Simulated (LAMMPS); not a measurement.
# How amorphous Zn₀.₇₅Cd₀.₂₅Te₀.₂₈S₀.₇₂ is made in a simulation

64 atoms are held at 2500 K as a melt and then, over the shaded 22 ps, cooled to 300 K at 100 K/ps at fixed volume, with the Stillinger–Weber potential of Zhou and co-workers (2013) in LAMMPS; the cell has 4.60 g/cm³. Dots are single snapshots, and so few atoms make the temperature jump about.

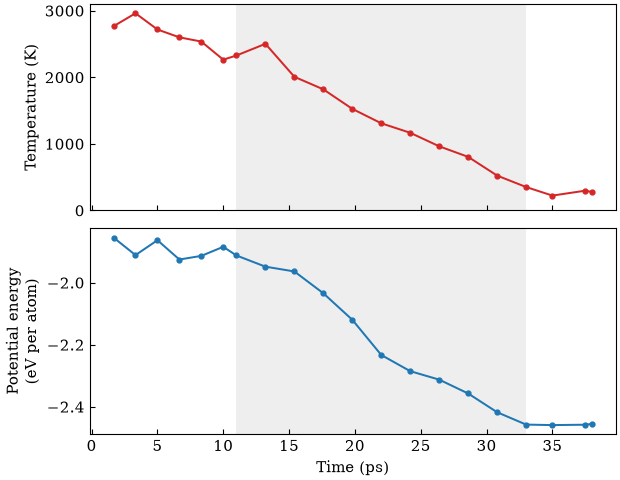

From the melt to the end the potential energy falls by 0.56 eV per atom. Atoms that swing about fixed places lose 3/2 k_B of it for each kelvin, 0.28 eV from the mean 2489 K of the melt to 286 K; the other 0.28 eV goes with the change of structure, and with the wider swings of a melt. 100 K/ps is 1 × 10¹⁴ K/s, far faster than a laboratory can cool a melt.

The run (LAMMPS, preparing the cell, Zn24Cd8Te9S23, 64 atoms) took 3.8 s on 1 thread of AMD EPYC 9R14 (Zen 4), shared host.
